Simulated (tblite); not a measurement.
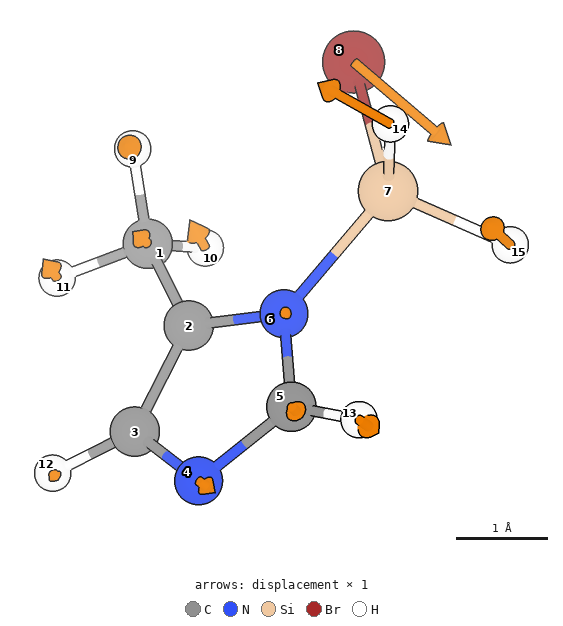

A relaxation of C$_{4}$H$_{7}$BrN$_{2}$Si. The starting structure is drawn; orange arrows show the displacements, at their true length. The two geometries are superimposed by the best rigid fit.

A ball-and-stick model, seen from a free direction.

Computed with GFN2-xTB geometry optimisation, gas phase (tblite). 

What happened in the run?

Answer. Br8 moves most after the best rigid fit: 1.47 Å. Largest moves by element: Br 1.47 Å, H 1.25 Å, C 0.31 Å, N 0.28 Å, Si 0.06 Å. Among the contacts that change: N4–C5 1.350 → 1.289 Å, N6–Si7 1.783 → 1.737 Å, C1–H11 1.130 → 1.087 Å, C3–H12 1.114 → 1.071 Å. Among the angles between lasting bonds that change: H14–Si7–H15 104.0° → 116.7°, N4–C5–N6 106.0° → 113.0°, C2–N6–C5 111.5° → 104.9°. Among other motions, torsion angles change about N6–Si7 by about 55°. The energy falls by 15.6 kcal/mol in 117 geometry steps. Cost: 1 s on 1 thread of Arm Neoverse V1, with other jobs on the host.
